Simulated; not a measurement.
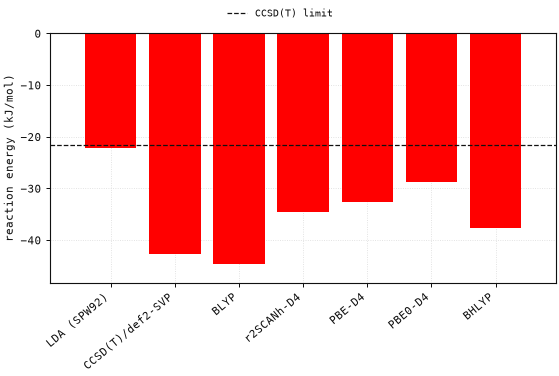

Electronic reaction energy of GaNH₂Cl₂ ([NH2][Ga]([Cl])[Cl]) + HF (F) → GaCl₂F ([F][Ga]([Cl])[Cl]) + NH₃ (N) (SMILES in brackets) at several levels (functionals in def2-TZVPP unless a basis is named), isolated molecules at PBE0-D4 triple-zeta geometries, minima by their frequencies, no zero-point or thermal terms. The line is frozen-core CCSD(T) at the basis limit (MP2 extrapolated from triple and quadruple zeta, plus CCSD(T) less MP2 in a smaller set). No dispersion term is added to BLYP and BHLYP. The distance of CCSD(T)/def2-SVP to the limit includes basis error. The limit lies 7.1 kJ/mol from CCSD(T)/def2-TZVPP, so the line itself is uncertain by a part of that.

> Which level comes closest to the line (CCSD(T) limit), and which misses most?

Closest LDA (SPW92) (−22.1 kJ/mol), against −21.6 kJ/mol; farthest BLYP (−44.6 kJ/mol).

> What range do the values span, the line included?

From −44.6 kJ/mol (BLYP) to −21.6 kJ/mol (CCSD(T) limit).

Known limits of this run: no scalar relativity up to krypton; outer-core shells are correlated without core-valence functions, which makes the correlated values less sure.
